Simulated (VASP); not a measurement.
# Adsorption sites of NO on Au(111), part 2 of 7

Where does NO sit on Au(111), and how strongly does it bind?

VASP 6.6.1, plane waves and PAW; the level of theory is named at each step.

So far. Step 3 (The bulk reference, job self-consistent run, k-mesh …): The run ends at a pressure of 0.17 GPa.

## (4) Relaxing the slab

Level of this step: RPBE; plane waves and PAW (Au) (VASP).

System of this step: Au(111). The cell holds 12 atoms: 12 Au. Its edges and angles: a = 5.935 Å, b = 5.935 Å, c = 19.846 Å, α = 90.0°, β = 90.0°, γ = 60.0°. It derives from Au. 3 layers of fcc Au, cut at this functional's lattice. Vacuum lies along c.

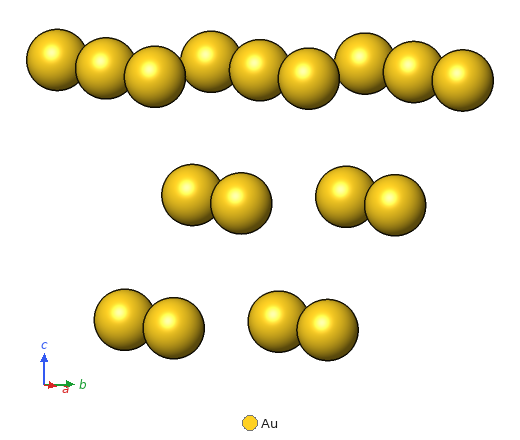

The cell of this step (gold yellow). Some periodic images of atoms are drawn too.

The free atoms relax, while those held by selective dynamics keep their cut positions.

File INCAR:

```
SYSTEM = Au
PREC = Normal
ENCUT = 440
EDIFF = 1E-05
NELM = 120
ISMEAR = 1
SIGMA = 0.15
LREAL = .FALSE.
ALGO = Fast
GGA = RP
NBANDS = 81
LASPH = .TRUE.
LORBIT = 11
LWAVE = .FALSE.
LCHARG = .FALSE.
KPAR = 4
IBRION = 2
NSW = 40
ISIF = 2
EDIFFG = -0.03
POTIM = 0.4
MAXMIX = 40
IDIPOL = 3
LDIPOL = .TRUE.
DIPOL = 0.5 0.5 0.5
```

File POSCAR:

```
Au
1.0
    5.9349673561      0.0000000000      0.0000000000
    2.9674836780      5.1398325010      0.0000000000
    0.0000000000      0.0000000000     19.8458805542
Au
12
Selective dynamics
Direct
    0.1666666700      0.1666666700      0.3779121800  F F F
    0.6666666700      0.1666666700      0.3779121800  F F F
    0.1666666700      0.6666666700      0.3779121800  F F F
    0.6666666700      0.6666666700      0.3779121800  F F F
    0.8333333300      0.3333333300      0.5000000000  T T T
    0.3333333300      0.3333333300      0.5000000000  T T T
    0.8333333300      0.8333333300      0.5000000000  T T T
    0.3333333300      0.8333333300      0.5000000000  T T T
    0.0000000000      0.0000000000      0.6220878200  T T T
    0.5000000000      0.0000000000      0.6220878200  T T T
    0.0000000000      0.5000000000      0.6220878200  T T T
    0.5000000000      0.5000000000      0.6220878200  T T T
```

File KPOINTS:

```
Automatic mesh
0
Gamma
6 6 1
0 0 0
```

PAW data sets: Au (PBE family, release 64).

On the command line:

```sh
> mpirun -np 4 vasp_std
```

The log of the run:

```text
[banner, memory and clock lines left out]
running    4 mpi-ranks, on    1 nodes
 distrk:  each k-point on    1 cores,    4 groups
 distr:  one band on    1 cores,    1 groups

 POSCAR found type information on POSCAR Au
 POSCAR found :  1 types and      12 ions
 [... a notice as in an earlier step ...]

 LDA part: xc-table for (Slater+PW92), standard interpolation
 POSCAR, INCAR and KPOINTS ok, starting setup
 FFT: planning ... GRIDC
 FFT: planning ... GRID_SOFT
 FFT: planning ... GRID
 WAVECAR not read
 entering main loop
       N       E                     dE             d eps       ncg     rms          rms(c)
DAV:   1     0.825263462180E+03    0.82526E+03   -0.52745E+04  1134   0.121E+03
DAV:   2     0.190566994058E+02   -0.80621E+03   -0.74502E+03  1339   0.259E+02
DAV:   3    -0.306433618801E+02   -0.49700E+02   -0.47901E+02  1281   0.588E+01
DAV:   4    -0.318162587968E+02   -0.11729E+01   -0.11655E+01  1384   0.923E+00
DAV:   5    -0.318475978878E+02   -0.31339E-01   -0.31277E-01  1297   0.149E+00    0.205E+01
RMM:   6    -0.296153514973E+02    0.22322E+01   -0.62011E+00  1139   0.941E+00    0.148E+01
RMM:   7    -0.295665150318E+02    0.48836E-01   -0.14694E+00  1139   0.395E+00    0.657E+00
RMM:   8    -0.295533377072E+02    0.13177E-01   -0.27814E-01  1139   0.186E+00    0.873E-01
RMM:   9    -0.295475510601E+02    0.57866E-02   -0.25258E-02  1156   0.503E-01    0.223E-01
RMM:  10    -0.295487627494E+02   -0.12117E-02   -0.73664E-03  1165   0.212E-01    0.171E-01
RMM:  11    -0.295492229114E+02   -0.46016E-03   -0.12557E-03  1162   0.109E-01    0.445E-02
RMM:  12    -0.295494918156E+02   -0.26890E-03   -0.38727E-04  1209   0.499E-02    0.426E-02
RMM:  13    -0.295495951511E+02   -0.10334E-03   -0.84931E-05   939   0.247E-02    0.120E-02
RMM:  14    -0.295496665207E+02   -0.71370E-04   -0.30615E-05   728   0.137E-02    0.516E-03
RMM:  15    -0.295497221154E+02   -0.55595E-04   -0.14775E-05   696   0.803E-03    0.389E-03
RMM:  16    -0.295497299766E+02   -0.78613E-05   -0.26474E-06   617   0.454E-03
   1 F= -.29549730E+02 E0= -.29545031E+02  d E =-.295497E+02
 curvature:   0.00 expect dE= 0.000E+00 dE for cont linesearch  0.000E+00
 trial: gam= 0.00000 g(F)=  0.225E-02 g(S)=  0.000E+00 ort = 0.000E+00 (trialstep = 0.100E+01)
 search vector abs. value=  0.225E-02
 bond charge predicted
       N       E                     dE             d eps       ncg     rms          rms(c)
DAV:   1    -0.295513652367E+02   -0.16431E-02   -0.56820E-01  1180   0.216E+00    0.768E-02
RMM:   2    -0.295517764595E+02   -0.41122E-03   -0.47400E-03  1139   0.310E-01    0.513E-02
RMM:   3    -0.295518586848E+02   -0.82225E-04   -0.79914E-04  1158   0.126E-01    0.304E-02
RMM:   4    -0.295518742056E+02   -0.15521E-04   -0.15256E-04  1128   0.529E-02    0.174E-02
RMM:   5    -0.295518767202E+02   -0.25146E-05   -0.41021E-05   893   0.277E-02
   2 F= -.29551877E+02 E0= -.29547467E+02  d E =-.214674E-02
[...]
3 F= -.29556980E+02 E0= -.29553345E+02  d E =-.725005E-02
[...]
4 F= -.29561862E+02 E0= -.29559592E+02  d E =-.121317E-01
[...]
5 F= -.29564843E+02 E0= -.29562798E+02  d E =-.298130E-02
[...]
6 F= -.29571974E+02 E0= -.29570578E+02  d E =-.101123E-01
 curvature:  -5.93 expect dE=-0.512E-02 dE for cont linesearch -0.341E-02
 ZBRENT: increasing intervall
 opt :  10.4428  next Energy=   -29.578822 (dE=-0.170E-01)
 bond charge predicted
       N       E                     dE             d eps       ncg     rms          rms(c)
DAV:   1    -0.295292918894E+02    0.42677E-01   -0.59409E+01  1134   0.225E+01    0.557E-01
RMM:   2    -0.295700655810E+02   -0.40774E-01   -0.38651E-01  1140   0.304E+00    0.167E-01
RMM:   3    -0.295771235010E+02   -0.70579E-02   -0.71532E-02  1165   0.119E+00    0.773E-02
RMM:   4    -0.295788184067E+02   -0.16949E-02   -0.16765E-02  1280   0.486E-01    0.645E-02
RMM:   5    -0.295792246278E+02   -0.40622E-03   -0.40451E-03  1314   0.202E-01    0.918E-02
RMM:   6    -0.295792202246E+02    0.44032E-05   -0.37265E-04   934   0.568E-02    0.792E-02
RMM:   7    -0.295791839377E+02    0.36287E-04   -0.12237E-04   960   0.367E-02    0.651E-02
RMM:   8    -0.295791900291E+02   -0.60914E-05   -0.33324E-05   783   0.160E-02
   7 F= -.29579190E+02 E0= -.29578535E+02  d E =-.173283E-01
 curvature: -11.92 expect dE=-0.149E-02 dE for cont linesearch -0.464E-03
 trial: gam= 0.00000 g(F)=  0.125E-03 g(S)=  0.000E+00 ort = 0.484E-03 (trialstep = 0.292E+01)
 search vector abs. value=  0.125E-03
 reached required accuracy - stopping structural energy minimisation
```

Run time: 2.6 min. Hardware: 4 MPI ranks of Intel Xeon 6975P-C (Granite Rapids), shared host; peak memory 1.8 GiB; 11 min of CPU time.

OUTCAR, selected parts (step 4):

```text
  LATTYP: Found a hexagonal cell.
 ALAT       =     5.9349673561
 C/A-ratio  =     3.3438904317

 Subroutine GETGRP returns: Found 12 space group operations
 (whereof  6 operations were pure point group operations)

The static configuration has the point symmetry C_3v.
 The point group associated with its full space group is D_3d.

 Found      7 irreducible k-points:

   k-points           NKPTS =      7   k-points in BZ     NKDIM =      7   number of bands    NBANDS=     81

   dimension x,y,z NGX =    30 NGY =   30 NGZ =  108
   dimension x,y,z NGXF=    60 NGYF=   60 NGZF=  216

   ENCUT  =  440.0 eV  32.34 Ry    5.69 a.u.  10.15 10.15 33.94*2*pi/ulx,y,z

   NELECT =     132.0000    total number of electrons

 dipolmoment           0.000000      0.000000     -0.001153 electrons x Angstroem

 E-fermi :  -0.2923

 k-point     1 :       0.0000    0.0000    0.0000
  band No.  band energies     occupation
    ...
     59      -1.7647      2.00000
     60      -1.7464      2.00000
     61      -1.7464      2.00000
     62      -1.7464      2.00000
     63      -1.6661      2.00000
     64       0.2333     -0.00001
     65       0.2333     -0.00001
     66       0.2333     -0.00001
     67       0.3919     -0.00000
     68       0.9913     -0.00000
    ...

 k-point     2 :       0.1667   -0.0000    0.0000
  band No.  band energies     occupation
    ...
     61      -1.9349      2.00000
     62      -1.9101      2.00000
     63      -1.3790      2.00000
     64      -1.3746      2.00000
     65      -0.3842      1.85128
     66      -0.0796     -0.06221
     67      -0.0796     -0.06221
     68       0.8456     -0.00000
     69       0.9114     -0.00000
     70       0.9114     -0.00000
    ...

  Total      -11.7664336    -11.7664336      0.5336959      0.0000000      0.0000000      0.0000000
  in kB      -31.1399390    -31.1399390      1.4124295      0.0000000      0.0000000      0.0000000
  external PRESSURE =     -20.2891495 kB  Pullay stress =       0.0000000 kB

  energy-cutoff  :      440.00
  volume of cell :      605.39
      direct lattice vectors                 reciprocal lattice vectors
     5.934967356  0.000000000  0.000000000     0.168492923 -0.097279435  0.000000000
     2.967483678  5.139832501  0.000000000     0.000000000  0.194558869  0.000000000
     0.000000000  0.000000000 19.845880554     0.000000000  0.000000000  0.050388291

 POSITION                                       TOTAL-FORCE (eV/Angst)
 -----------------------------------------------------------------------------------
      1.48374      0.85664      7.50000        -0.000000      0.000000     -0.020765
      4.45123      0.85664      7.50000        -0.000000      0.000000     -0.020765
      2.96748      3.42656      7.50000         0.000000     -0.000000     -0.020765
      5.93497      3.42656      7.50000        -0.000000     -0.000000     -0.020765
      5.93497      1.71328      9.97640         0.000000     -0.000000     -0.006825
      2.96748      1.71328      9.97640         0.000000      0.000000     -0.006825
      7.41871      4.28319      9.97640         0.000000     -0.000000     -0.006825
      4.45123      4.28319      9.97640         0.000000      0.000000     -0.006825
      0.00000      0.00000     12.45146        -0.000000     -0.000000      0.027591
      2.96748      0.00000     12.45146        -0.000000     -0.000000      0.027591
      1.48374      2.56992     12.45146        -0.000000     -0.000000      0.027591
      4.45123      2.56992     12.45146        -0.000000     -0.000000      0.027591
 -----------------------------------------------------------------------------------
    total drift:                               -0.000002     -0.000001      0.022846

  FREE ENERGIE OF THE ION-ELECTRON SYSTEM (eV)
  ---------------------------------------------------
  free  energy   TOTEN  =       -29.5791900291 eV

  energy  without entropy=      -29.5772246138  energy(sigma->0) =      -29.57853489

 vacuum level on the upper side and lower side of the slab         4.853         4.876

 total charge
# of ion       s       p       d       tot
------------------------------------------
    1        0.537   0.217   8.769   9.524
    2        0.537   0.217   8.769   9.524
    3        0.537   0.217   8.769   9.524
    4        0.537   0.217   8.769   9.524
    5        0.501   0.259   8.788   9.548
    6        0.501   0.259   8.788   9.548
    7        0.501   0.259   8.788   9.548
    8        0.501   0.259   8.788   9.548
    9        0.537   0.218   8.769   9.524
   10        0.537   0.218   8.769   9.524
   11        0.537   0.218   8.769   9.524
   12        0.537   0.218   8.769   9.524
--------------------------------------------------
tot          6.303   2.776 105.306 114.385

[... 1 part as in an earlier step ...]

[... 7 further parts left out ...]
```

The run keeps the 6 symmetry operations of its start, so it cannot find a distortion of lower symmetry.

Relaxation path:

```
step  energy less that of the first step (eV)  largest force (eV/Å)
   1                                   0.0000                0.1206
   2                                  -0.0021                0.0984
   3                                  -0.0072                0.0709
   4                                  -0.0121                0.1326
   5                                  -0.0151                0.1162
   6                                  -0.0222                0.0730
   7                                  -0.0295                0.0276
```

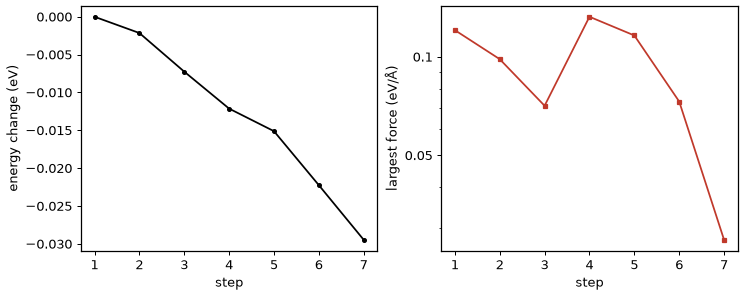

Energy and largest force along the relaxation.

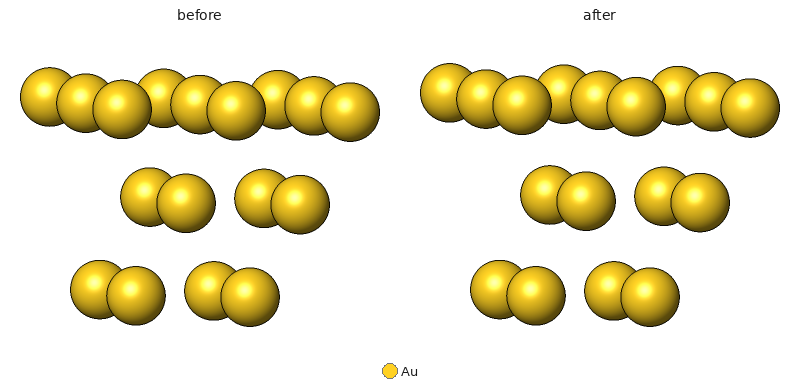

Before and after, at one scale.

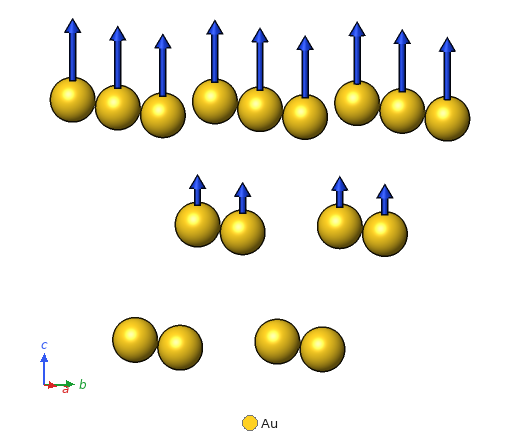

Displacements in the relaxation, exaggerated; the longest in the cell stands for 0.11 Å. Some periodic images of atoms are drawn too.

The atoms that moved most (Å):

```
atom     dx     dy     dz  length
Au12  0.000  0.000  0.106   0.106
Au11  0.000  0.000  0.106   0.106
Au10  0.000  0.000  0.106   0.106
 Au9  0.000  0.000  0.106   0.106
 Au8  0.000  0.000  0.053   0.053
 Au7  0.000  0.000  0.053   0.053
 Au6  0.000  0.000  0.053   0.053
 Au5  0.000  0.000  0.053   0.053
```

The relaxed structure:

```cif
data_structure
_symmetry_space_group_name_H-M 'P 1'
_symmetry_Int_Tables_number 1
_cell_length_a 5.9350
_cell_length_b 5.9350
_cell_length_c 19.8459
_cell_angle_alpha 90.000
_cell_angle_beta 90.000
_cell_angle_gamma 60.000
_cell_volume 605.39
loop_
_atom_site_label
_atom_site_type_symbol
_atom_site_fract_x
_atom_site_fract_y
_atom_site_fract_z
_atom_site_occupancy
Au1 Au 0.16667 0.16667 0.37791 1
Au2 Au 0.66667 0.16667 0.37791 1
Au3 Au 0.16667 0.66667 0.37791 1
Au4 Au 0.66667 0.66667 0.37791 1
Au5 Au 0.83333 0.33333 0.50269 1
Au6 Au 0.33333 0.33333 0.50269 1
Au7 Au 0.83333 0.83333 0.50269 1
Au8 Au 0.33333 0.83333 0.50269 1
Au9 Au 0.00000 0.00000 0.62741 1
Au10 Au 0.50000 0.00000 0.62741 1
Au11 Au 0.00000 0.50000 0.62741 1
Au12 Au 0.50000 0.50000 0.62741 1
```

This step gave:

```yaml
electronic_cycles: 58
electrons: 132
free_energy_toten: -29.58 eV
energy_at_zero_smearing: -29.58 eV
fermi_energy: -0.2923 eV
dipole_moment: 0, 0, -0.001153 e·Å
```

The run ended after 7 ionic steps, 0.029 eV below its first step, once the forces on the free atoms met EDIFFG = -0.03.

(Part 2 of 7 ends here.)

[Lines on the potential files, build, host, timing and source positions are cut from VASP's logs without a mark.]

[Logs are printed without paths, hosts, clocks, repeated set-up lines and the standing remarks that a program may print on its own settings, such as how far it seeks lower states.]

[Hosts, paths, dates, database ids (printed as entryN), source tags and the programs' standing remarks are cut or masked in the printed files.]

[Runs that stopped without an error message from VASP are left out.]

[In band tables of VASP the shares of atoms and orbitals are scaled to a sum of 1 inside the atoms' spheres.]
